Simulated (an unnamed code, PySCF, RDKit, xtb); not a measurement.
**Solving LiCSbO, step by step**

Task: start from the formula LiCSbO, draw up candidate structures, narrow them down in stages, and characterise the one that lies lowest at 298.15 K.

Plan: many cheap relaxations first (GFN2-xTB), then density-functional screening, relaxation at B3LYP-D3(BJ)/def2-SVP, vibrations and a final energy. The numbers are computed, not measured.

3 further runs of the same task are left out: 3 set aside as unsound or not needed.

## (1) Drawing up candidates

A program enumerates the bonding patterns with one Lewis structure each (two rings at most, one unusual centre or charged pair), with their diastereomers. O–O, O–halogen and N–halogen bonds and N–N–N chains are not drawn. That gives 7 candidates.

```
label                 SMILES     spin
 c187      [Li][C]1=[Sb][O]1  singlet
 c454         [Li][Sb]=[C]=O  singlet
 c486    [Li-]1[C+]=[Sb][O]1  singlet
 c627       [Li][C]#[Sb]=[O]  singlet
 c736      [Li][O][Sb+]#[C-]  singlet
 c743        [Li][O][C]#[Sb]  singlet
 c876  [Li-]1[C]2=[Sb][O+]12  singlet
```

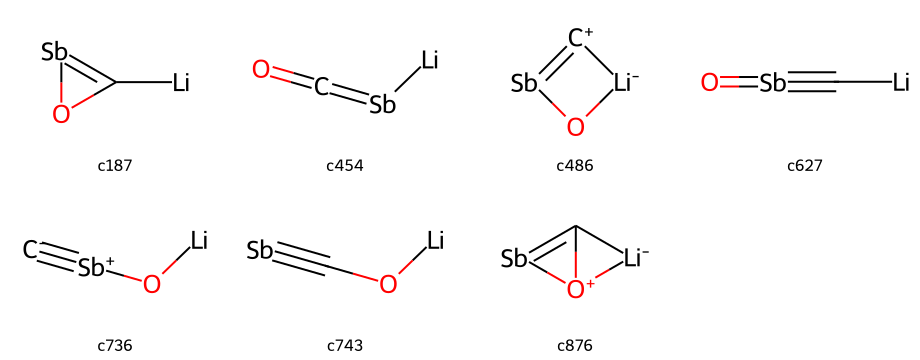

Structural formulas of the candidates.

Candidates are built by distance geometry, with a force field where one applies, in up to four conformers (letters a to d). 6 starts with atoms placed at random are added, to find patterns that the rules miss.

## (2) Search with GFN2-xTB

All 13 starts are relaxed the same way. One of them, c743a (enumerated, embedded by distance geometry and UFF), in full:

start.xyz

```xyz
4
c743a
C      0.388616     1.192944    -1.718081
Li    -0.316065    -0.006476     0.376076
O     -0.674454     0.479012    -1.389559
Sb     1.800232     2.217177    -2.225591
```

Launch:

```
$ xtb start.xyz --gfn 2 --opt
```

Log (excerpt; [...] marks lines left out):

```text
* xtb version 6.7.1
[...]
          :  # basis functions                  22          :
[...]
          :  # electrons                        16          :
[...]
          :  Hamiltonian                  GFN2-xTB          :
[...]
          :  net charge                          0          :
          :  unpaired electrons                  0          :
[...]
   *** convergence criteria satisfied after 13 iterations ***
[...]
   *** GEOMETRY OPTIMIZATION CONVERGED AFTER 17 ITERATIONS ***
[...]
   *** convergence criteria satisfied after 3 iterations ***
[...]
         ::                     SUMMARY                     ::
         :::::::::::::::::::::::::::::::::::::::::::::::::::::
         :: total energy              -8.650728261139 Eh    ::
         :: gradient norm              0.000586050381 Eh/a0 ::
         :: HOMO-LUMO gap              0.713760636877 eV    ::
         ::.................................................::
         :: SCC energy                -8.722469472600 Eh    ::
         :: -> isotropic ES            0.060263520376 Eh    ::
         :: -> anisotropic ES          0.002451204884 Eh    ::
         :: -> anisotropic XC         -0.001759812700 Eh    ::
         :: -> dispersion             -0.002225980564 Eh    ::
         :: repulsion energy           0.071741211461 Eh    ::
         :: add. restraining           0.000000000000 Eh    ::
         :: total charge               0.000000000004 e     ::
         :::::::::::::::::::::::::::::::::::::::::::::::::::::
[...]
         8        2.0000           -0.2751536              -7.4873 (HOMO)
         9        0.0000           -0.2489234              -6.7735 (LUMO)
[...]
     #   Z          covCN         q      C6AA      α(0)
     1   6          1.887     0.008    30.906     8.979
     2   3          0.786     0.598    39.026    19.859
     3   8          1.521    -0.478    22.536     6.403
     4  51          0.912    -0.128   466.955    43.079
[...]
     #   Z sym  total        # sym  WBO       # sym  WBO       # sym  WBO
 ---------------------------------------------------------------------------
     1   6      3.837 --     4      2.470     3      1.342
     2   3      0.743 --     3      0.654
     3   8      2.276 --     1      1.342     2      0.654     4      0.281
     4  51      2.814 --     1      2.470     3      0.281
 ---------------------------------------------------------------------------
[...]
molecular dipole:
                 x           y           z       tot (Debye)
 q only:       -1.404      -1.403       1.552
   full:       -1.841      -1.836       2.019       8.367
molecular quadrupole (traceless):
[...]
          | TOTAL ENERGY               -8.650728261139 Eh   |
          | GRADIENT NORM               0.000586050381 Eh/α |
          | HOMO-LUMO GAP               0.713760636877 eV   |
           -------------------------------------------------
[...]
```

## (3) What the search left

13 of the 13 relaxations converged; 6 ended on a minimum already found. 7 distinct structures remain:

```
label             start          SMILES after     spin  energy (kcal/mol)           note
c743a             drawn       [Li][O][C]#[Sb]  singlet                0.0               
c187a             drawn    [Sb][C]1[Li][O]1 ‡  singlet                4.5  bonds changed
c454a             drawn    [O][C]1[Li][Sb]1 ‡  singlet                5.8  bonds changed
c486a  drawn and random  [Li]1[C]2[Sb][O]12 ‡  singlet               16.1  bonds changed
 c108            random    [Li]1[O][C][Sb]1 ‡  singlet               19.8               
c736a             drawn      [Li][O][Sb][C] ‡  singlet               68.7               
c627a             drawn    [O][Sb]1[Li][C]1 ‡  singlet               79.6  bonds changed
```

‡ marks the bonded skeleton alone, with all bonds drawn single: no Lewis structure was assigned that passes a check against the bond lengths.

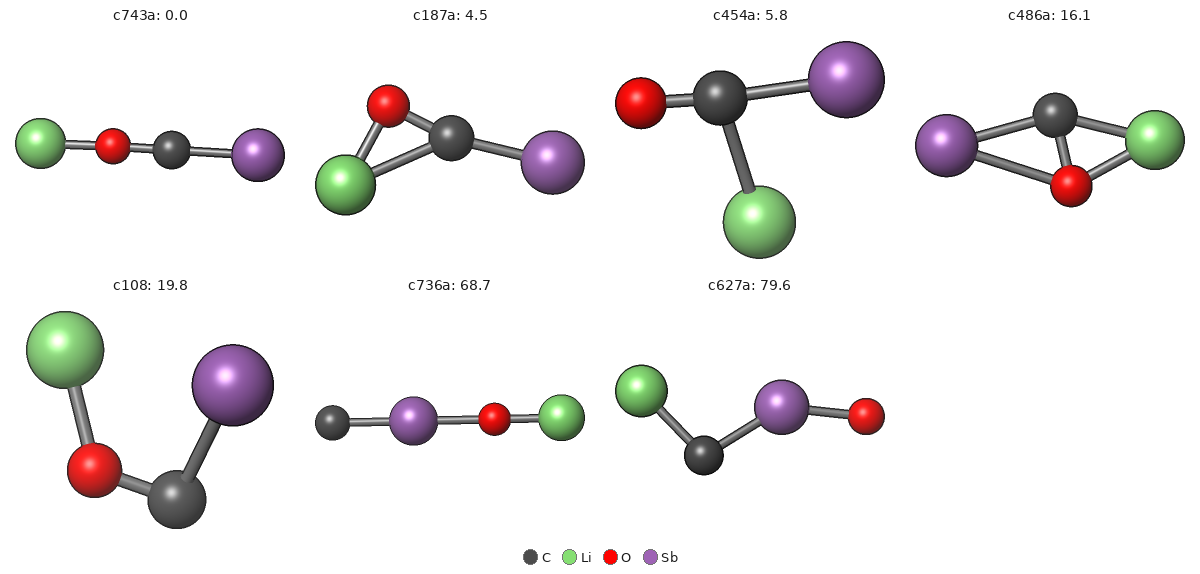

The 7 lowest minima that did not fall apart, with their GFN2-xTB energies in kcal/mol.

## (4) Single points on the low minima

A choice of the minima (the low ones first, few conformers of a pattern, up to a cap) and the lowest that fell apart get a single point at r2SCAN-D4/def2-SVP on the tight-binding geometry, and one at HF/STO-3G for comparison. The lowest singlets are also tried as triplets at the same geometry (label ending in t). The first, c743a:

input.yaml

```yaml
basis:
  gaussian:
    orbitals: def2-SVP
crystal:
  periodic: [false, false, false]
  atoms:
    - {symbol: C, position_ang: [0.613364, 1.284847, -1.582853]}
    - {symbol: Li, position_ang: [-0.979314, -0.301968, 0.157513]}
    - {symbol: O, position_ang: [-0.112061, 0.571351, -0.818591]}
    - {symbol: Sb, position_ang: [1.676339, 2.328427, -2.713224]}
hamiltonian:
  xc: r2scan
  dispersion: d4
scf:
  lower_state_search: off
```

Launch:

```
$ dft run input.yaml --threads 1 --pin off --max-ram 2610MiB --events-out events.jsonl --progress --plain --runs-dir runs
```

Log (excerpt; [...] marks lines left out):

```text
Warning: RAYON_NUM_THREADS=1 ignored (pool sized by the plan → 1); use --threads N
Functional definition: r2SCAN
  name "r2SCAN"
[...]
753 factors; their error is unknown
[...]
mean field -9824.17835921 eV, -361.0318956336 hartree, gradient 7.6e-6 eV, S^2 0.000000; 0 other end points of the search recorded, 0 dependent functions left out
reference -9824.17837182 eV, -361.0318960972 hartree; 20, 20 occupied and 43, 43 virtual orbitals, 753 factors
Total energy: -9824.19769631 eV, -361.0326062591 hartree
Checks for a lower state left out: stability, starts, cluster_reference, orbital_swaps, neighbouring_geometries, increment
```

Wall time 2 s (1 thread of Arm Neoverse V1, shared host).

Relative energies in kcal/mol, each column from its lowest structure that stays in one piece:

```
 label                SMILES     spin  GFN2-xTB  HF/STO-3G  r2SCAN-D4/def2-SVP
 c454a    [O][C]1[Li][Sb]1 ‡  singlet       5.8        0.0                 0.0
 c743a       [Li][O][C]#[Sb]  singlet       0.0       19.1                 7.3
 c187a    [Sb][C]1[Li][O]1 ‡  singlet       4.5       24.8                 8.9
  c108    [Li]1[O][C][Sb]1 ‡  singlet      19.8       47.4                49.7
 c486a  [Li]1[C]2[Sb][O]12 ‡  singlet      16.1       52.8                53.0
c187at    [Sb][C]1[Li][O]1 ‡  triplet         –          –                54.6
c454at    [O][C]1[Li][Sb]1 ‡  triplet         –          –                55.9
c743at       [Li][O][C]#[Sb]  triplet         –          –                60.0
```

‡ marks the bonded skeleton alone, with all bonds drawn single: no Lewis structure was assigned that passes a check against the bond lengths.

## (5) Relaxing the best candidates

3 candidates are relaxed at B3LYP-D3(BJ)/def2-SVP (chosen among the lowest in one piece). The first, c454a:

input.yaml

```yaml
crystal:
  periodic: [false, false, false]
  atoms:
    - {symbol: C, position_ang: [0.664784, 1.408971, -1.177806]}
    - {symbol: Li, position_ang: [-0.895233, 0.187588, -2.008875]}
    - {symbol: O, position_ang: [0.731041, 2.307751, -1.961406]}
    - {symbol: Sb, position_ang: [0.684544, 0.027912, 0.154690]}
basis:
  gaussian:
    orbitals: def2-SVP
hamiltonian:
  xc: {name: B3LYP}
  dispersion: d3bj
total_charge: 0
relax:
  f_tol: 0.003
scf:
  lower_state_search: "off"
```

Launch:

```
$ dft run input.yaml --threads 1 --pin off --max-ram 2610MiB --events-out events.jsonl --progress --plain --runs-dir runs
```

Log (excerpt; [...] marks lines left out):

```text
Warning: RAYON_NUM_THREADS=1 ignored (pool sized by the plan → 1); use --threads N
[...]
Functional definition: B3LYP
  name "B3LYP"
[...]
815 factors; integrals over basis functions are off by at most 2.2e-4 eV
[...]
mean field -9825.86755462 eV, -361.0939724201 hartree, gradient 6.4e-6 eV, S^2 0.000000; 0 other end points of the search recorded, 0 dependent functions left out
[...]
reference -9825.86778444 eV, -361.0939808658 hartree; 20, 20 occupied and 43, 43 virtual orbitals, 815 factors
relax step   1: F+E_penalty+E_count = -9826.06685367 eV  Δ(F+E_penalty+E_count) = +0.000e0 eV  max|allowed force component| = 2.043e0 eV/Å  Δτ_max = 0.0000 Å  (16 SCF iters, accepted)
[...]
relax step   4: F+E_penalty+E_count = -9826.20253880 eV  Δ(F+E_penalty+E_count) = -1.250e-3 eV  max|allowed force component| = 2.697e-2 eV/Å  Δτ_max = 0.0106 Å  (23 SCF iters, accepted)
[...]
relax step  13: F+E_penalty+E_count = -9826.27582306 eV  Δ(F+E_penalty+E_count) = -2.501e-5 eV  max|allowed force component| = 1.492e-2 eV/Å  Δτ_max = 0.0034 Å  (15 SCF iters, accepted)
[...]
relax step  14: F+E_penalty+E_count = -9826.27582878 eV  Δ(F+E_penalty+E_count) = -5.726e-6 eV  max|allowed force component| = 4.113e-4 eV/Å  Δτ_max = 0.0007 Å  (14 SCF iters, accepted)
Total energy: -9826.27608432 eV, -361.1089856096 hartree
Atom 0 at     0.726307     1.387441    -1.085593 Å, force    -0.000402     0.000181    -0.000373 eV/Å
Atom 1 at    -0.742594     0.518724    -2.130489 Å, force     0.000168     0.000087     0.000171 eV/Å
Atom 2 at     0.454417     2.048979    -2.063130 Å, force     0.000218    -0.000373     0.000411 eV/Å
Atom 3 at     0.747006    -0.022923     0.285815 Å, force     0.000016     0.000105    -0.000210 eV/Å
Dipole moment:    -0.812476    -0.299190    -0.750868 e Å
Checks for a lower state left out: stability, starts, cluster_reference, orbital_swaps, neighbouring_geometries, increment
```

Run time: 30 s. Hardware: 1 thread of Arm Neoverse V1, shared host.

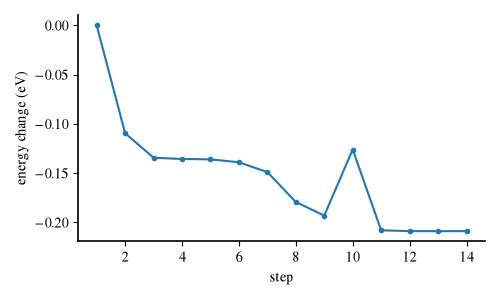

Energy along the run, all evaluated steps.

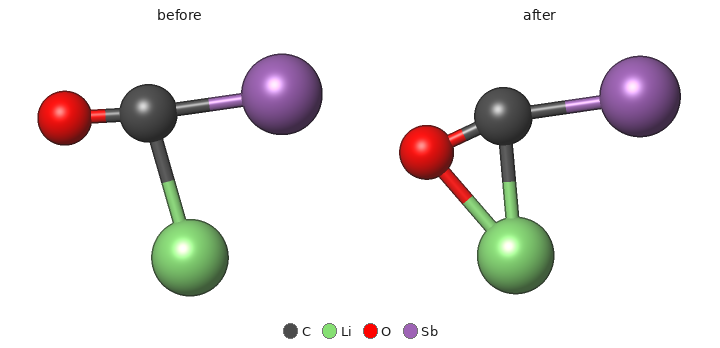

Before and after, at one scale.

After the run. Bond lengths: C1–Li2 2.001 Å, C1–O3 1.211 Å, Li2–O3 1.944 Å, C1–Sb4 1.967 Å. Angles: C1–Li2–O3 35.7°, Li2–C1–O3 69.6°, Li2–C1–Sb4 93.5°, O3–C1–Sb4 163.0°, C1–O3–Li2 74.7°.

## (6) The relaxed candidates

```
label     spin  r2SCAN-D4/def2-SVP (kcal/mol)  B3LYP-D3(BJ)/def2-SVP, relaxed (kcal/mol)  time                                note
c454a  singlet                            0.0                                        0.0  30 s  rearranged to [O]1[Li]2[Sb][C]12 ‡
c187a  singlet                            8.9                                        0.0  19 s               same minimum as c454a
c743a  singlet                            7.3                                        7.4  13 s
```

‡ marks the bonded skeleton alone, with all bonds drawn single: no Lewis structure was assigned that passes a check against the bond lengths.

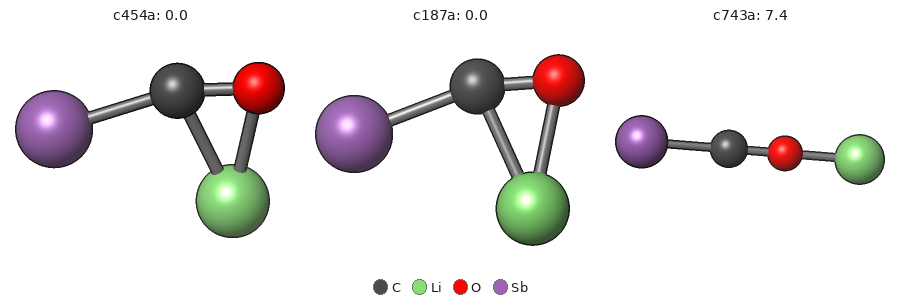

The relaxed structures, with energies at B3LYP-D3(BJ)/def2-SVP in kcal/mol.

## (7) Are they minima? Harmonic frequencies

The lowest few in one piece go on as finalists. Harmonic vibrations at B3LYP-D3(BJ)/def2-SVP test each finalist and give the zero-point energy and the thermal terms. The first, c454a:

input.yaml

```yaml
crystal:
  periodic: [false, false, false]
  atoms:
    - {symbol: C, position_ang: [0.726307, 1.387441, -1.085593]}
    - {symbol: Li, position_ang: [-0.742594, 0.518724, -2.130489]}
    - {symbol: O, position_ang: [0.454417, 2.048979, -2.063130]}
    - {symbol: Sb, position_ang: [0.747006, -0.022923, 0.285815]}
basis:
  gaussian:
    orbitals: def2-SVP
scf:
  lower_state_search: "off"
hamiltonian:
  xc: {name: B3LYP}
  dispersion: d3bj
phonons: {}
```

Launch:

```
$ dft run input.yaml --threads 1 --pin off --max-ram 2610MiB --events-out events.jsonl --progress --plain --runs-dir runs
```

Log (excerpt; [...] marks lines left out):

```text
Warning: RAYON_NUM_THREADS=1 ignored (pool sized by the plan → 1); use --threads N
Functional definition: B3LYP
  name "B3LYP"
[...]
815 factors; integrals over basis functions are off by at most 2.3e-4 eV
[...]
mean field -9826.08331179 eV, -361.1019013496 hartree, gradient 7.1e-6 eV, S^2 0.000000; 0 other end points of the search recorded, 0 dependent functions left out
[...]
reference -9826.08356726 eV, -361.1019107380 hartree; 20, 20 occupied and 43, 43 virtual orbitals, 815 factors
[...]
815 factors; integrals over basis functions are off by at most 2.3e-4 eV
mean field -9826.08327748 eV, -361.1019000888 hartree, gradient 1.4e-6 eV, S^2 0.000000; 0 other end points of the search recorded, 0 dependent functions left out
[...]
reference -9826.08353303 eV, -361.1019094801 hartree; 20, 20 occupied and 43, 43 virtual orbitals, 815 factors
[...]
815 factors; integrals over basis functions are off by at most 2.3e-4 eV
[...]
815 factors; integrals over basis functions are off by at most 2.3e-4 eV
[...]
mean field -9826.08323158 eV, -361.1018984020 hartree, gradient 2.7e-6 eV, S^2 0.000000; 0 other end points of the search recorded, 0 dependent functions left out
[...]
reference -9826.08348702 eV, -361.1019077894 hartree; 20, 20 occupied and 43, 43 virtual orbitals, 815 factors
Total energy: -9826.27607908 eV, -361.1089854170 hartree
Atom 0 at     0.726307     1.387441    -1.085593 Å, force    -0.000445     0.000129    -0.000371 eV/Å
Atom 1 at    -0.742594     0.518724    -2.130489 Å, force     0.000240     0.000168     0.000186 eV/Å
Atom 2 at     0.454417     2.048979    -2.063130 Å, force     0.000174    -0.000399     0.000376 eV/Å
Atom 3 at     0.747006    -0.022923     0.285815 Å, force     0.000030     0.000103    -0.000191 eV/Å
Dipole moment:    -0.812477    -0.299190    -0.750869 e Å
Vibrations: 185.62 379.14 391.75 521.13 620.58 1747.97 cm⁻¹, zero-point energy 0.238434 eV
Checks for a lower state left out: stability, starts, cluster_reference, orbital_swaps, neighbouring_geometries, increment
```

Run time: 44 s. Hardware: 1 thread of Arm Neoverse V1, shared host.

## (8) Zero-point energy and free-energy terms

At 298.15 K and 1 atm, ideal gas, rigid rotor and harmonic oscillator:

```
label                SMILES     spin  point group  lowest mode (cm⁻¹)  zero-point (kcal/mol)  G − E (kcal/mol)
c454a  [O]1[Li]2[Sb][C]12 ‡  singlet           Cs                 186                    5.5             -12.4
c743a       [Li][O][C]#[Sb]  singlet          C∞v                 107                    5.8             -11.2
```

‡ marks the bonded skeleton alone, with all bonds drawn single: no Lewis structure was assigned that passes a check against the bond lengths.

## (9) The final energy

Each finalist gets a single point at CCSD(T)/def2-TZVPP.

c454a, CCSD(T)/def2-TZVPP:

input.yaml

```yaml
crystal:
  periodic: [false, false, false]
  atoms:
    - symbol: C
      position_ang: [0.726307, 1.387441, -1.085593]
    - symbol: Li
      position_ang: [-0.742594, 0.518724, -2.130489]
    - symbol: O
      position_ang: [0.454417, 2.048979, -2.063130]
    - symbol: Sb
      position_ang: [0.747006, -0.022923, 0.285815]
basis:
  gaussian:
    orbitals: def2-TZVPP
correlation:
  method: ccsd_t
  frozen_orbitals: {Li: 0, C: 1, O: 1, Sb: 4}
```

Launch:

```
$ dft run input.yaml --threads 1 --pin off --max-ram 2610MiB --events-out events.jsonl --progress --plain --runs-dir runs
```

Log (excerpt; [...] marks lines left out):

```text
Warning: RAYON_NUM_THREADS=1 ignored (pool sized by the plan → 1); use --threads N
Functional definition: HF
  name "HF"
[...]
1020 factors; integrals over basis functions are off by at most 7.1e-4 eV
[...]
mean field -9782.01178974 eV, -359.4823027873 hartree, gradient 1.9e-6 eV, S^2 0.000000; 1 other end points of the search recorded, 0 dependent functions left out; unrestricted orbitals would lower it
6 core orbitals not correlated: weight in the atoms' cores, before any rotation towards them, 1.000 or more for the frozen orbitals, at most 0.000 for the correlated occupied ones
reference -9782.01178974 eV, -359.4823027873 hartree; 14, 14 occupied and 111, 111 virtual orbitals, 1020 factors
second order -21.32210332 eV of doubles, -0.00000000 eV of singles
cycle   1  -19.71966853 eV  change     1.6e0 eV  update   1.8e-1
[...]
cycle  13  -20.66636992 eV  change    2.5e-5 eV  update   8.9e-6
perturbative correction -1.05557912 eV, -0.0387918171 hartree
Total energy: -9803.73373878 eV, -360.2805696909 hartree
```

Run time: 45 s. Hardware: 1 thread of Arm Neoverse V1, shared host; peak memory 0.81 GiB.

## (10) c743a at CCSD(T)/def2-TZVPP

input.yaml

```yaml
basis:
  gaussian:
    orbitals: def2-TZVPP
crystal:
  periodic: [false, false, false]
  atoms:
    - {symbol: C, position_ang: [0.000000, 0.000000, -0.549186]}
    - {symbol: Li, position_ang: [0.000000, 0.000000, 2.330342]}
    - {symbol: O, position_ang: [0.000000, 0.000000, 0.688189]}
    - {symbol: Sb, position_ang: [0.000000, 0.000000, -2.469345]}
correlation:
  method: ccsd_t
  frozen_orbitals: {Li: 0, C: 1, O: 1, Sb: 4}
```

Launch:

```
$ dft run input.yaml --threads 1 --pin off --max-ram 2610MiB --events-out events.jsonl --progress --plain --runs-dir runs
```

Log (excerpt; [...] marks lines left out):

```text
Warning: RAYON_NUM_THREADS=1 ignored (pool sized by the plan → 1); use --threads N
Functional definition: HF
  name "HF"
[...]
1021 factors; integrals over basis functions are off by at most 9.7e-4 eV
[...]
mean field -9781.61421215 eV, -359.4676920802 hartree, gradient 2.1e-6 eV, S^2 0.000000; 2 other end points of the search recorded, 0 dependent functions left out; unrestricted orbitals would lower it
6 core orbitals not correlated: weight in the atoms' cores, before any rotation towards them, 1.000 or more for the frozen orbitals, at most 0.000 for the correlated occupied ones
reference -9781.61421215 eV, -359.4676920802 hartree; 14, 14 occupied and 111, 111 virtual orbitals, 1021 factors
second order -21.37701644 eV of doubles, -0.00000000 eV of singles
cycle   1  -19.70291713 eV  change     1.7e0 eV  update   1.9e-1
[...]
cycle  12  -20.68109080 eV  change   -3.9e-6 eV  update   4.5e-6
perturbative correction -1.03994748 eV, -0.0382173651 hartree
Total energy: -9803.33525043 eV, -360.2659255141 hartree
```

It took 14 s on 1 thread of Arm Neoverse V1, shared host; peak memory 0.57 GiB.

For c454a, c743a the log finds that unrestricted Hartree-Fock orbitals lie lower, a sign to watch the closed-shell reference there.

## (11) Free energies and the winner

Energies in kcal/mol from c454a; G adds the thermal terms to the CCSD(T)/def2-TZVPP energy.

```
label                SMILES     spin  B3LYP-D3(BJ)/def2-SVP  HF/def2-TZVPP  MP2/def2-TZVPP  CCSD(T)/def2-TZVPP     G  share at equilibrium     T1
c454a  [O]1[Li]2[Sb][C]12 ‡  singlet                    0.0            0.0             0.0                 0.0   0.0               100.0 %  0.021
c743a       [Li][O][C]#[Sb]  singlet                    7.4            9.2             7.9                 9.2  10.5               < 0.1 %  0.020
```

‡ marks the bonded skeleton alone, with all bonds drawn single: no Lewis structure was assigned that passes a check against the bond lengths.

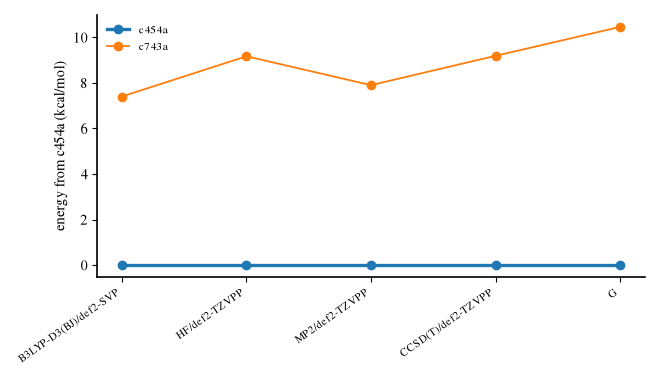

The finalists at each level, measured from c454a.

Lowest found: c454a, `[O]1[Li]2[Sb][C]12` ‡, a singlet of point group Cs. Bond lengths: C1–Li2 2.001 Å, C1–O3 1.211 Å, Li2–O3 1.944 Å, C1–Sb4 1.967 Å. Angles: C1–Li2–O3 35.7°, Li2–C1–O3 69.6°, Li2–C1–Sb4 93.5°, O3–C1–Sb4 163.0°, C1–O3–Li2 74.7°.

```xyz
4

C     0.7263    1.3874   -1.0856
Li   -0.7426    0.5187   -2.1305
O     0.4544    2.0490   -2.0631
Sb    0.7470   -0.0229    0.2858
```

‡ marks the bonded skeleton alone, with all bonds drawn single: no Lewis structure was assigned that passes a check against the bond lengths.

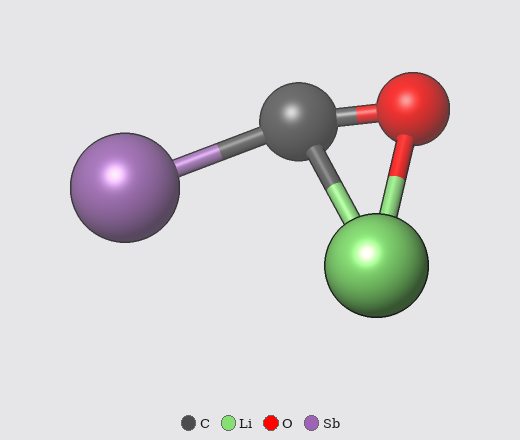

The lowest structure found, seen from a chosen angle (carbon dark grey, lithium green, oxygen red, antimony purple).

[end of part 1 of 2]
